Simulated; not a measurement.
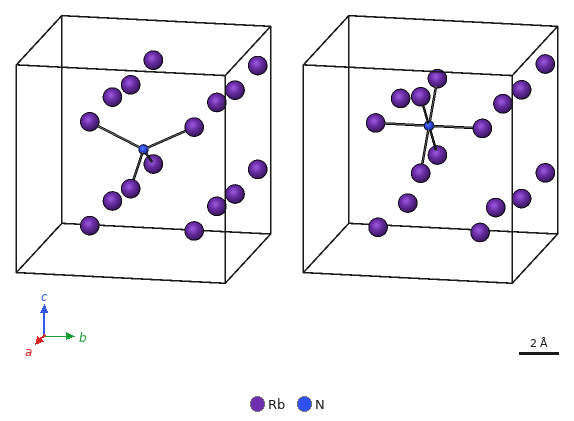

Two geometries of a defect cell of composition Rb16N, drawn at one scale. One is the start of a relaxation, the other its converged end. The picture is a ball-and-stick view of the cell of the calculation (origin shifted), seen slightly off an axis.

Level of theory: DFT PBE, scalar-relativistic, plane waves, PAW. Settings: plane-wave cutoff 420 eV; k-point mesh 2 × 2 × 2; occupations fermi dirac; smearing width 0.1 eV; no spin polarisation; atoms relaxed in a fixed cell; force threshold 0.03 eV/Å; at most 60 steps.

Which one is relaxed?

The right one is the relaxed one. It is an interstitial N in bcc Rb. The run was meant to prepare an end point of a later path (interstitial hop) calculation, from a guessed geometry; whether the relaxed structure still is that end point isn't judged here. The largest move is that of the N atom, 1.29 Å along +c. Largest moves by element: N 1.29 Å, Rb 1.11 Å. The cell stays as it was. Some distances before and after: N–Rb 5.035 → 2.901 Å, N–Rb 4.976 → 2.902 Å, N–Rb 3.171 → 2.857 Å, N–Rb 3.192 → 2.923 Å. New near contacts form, among them: N–Rb (4.98 → 2.90 Å), N–Rb (5.04 → 2.90 Å). Among the angles between lasting bonds that change: Rb–N–Rb 128.2° → 179.8°, Rb–N–Rb 125.5° → 90.1°, Rb–N–Rb 104.1° → 90.0°. The energy falls by 1.163 eV per cell of the calculation in 12 accepted moves (13 points after the start). Largest force component: 0.55 eV/Å at the start, 0.024 eV/Å at the end. 1 step only repeated the SCF at the same geometry. Cost: 2.1 min on 4 threads of Intel(R) Xeon(R) Platinum 8488C (Sapphire Rapids), on a shared host, peak memory 3 GiB.

Limits of the set-up: the cell has an odd number of electrons but was run without spin polarisation.
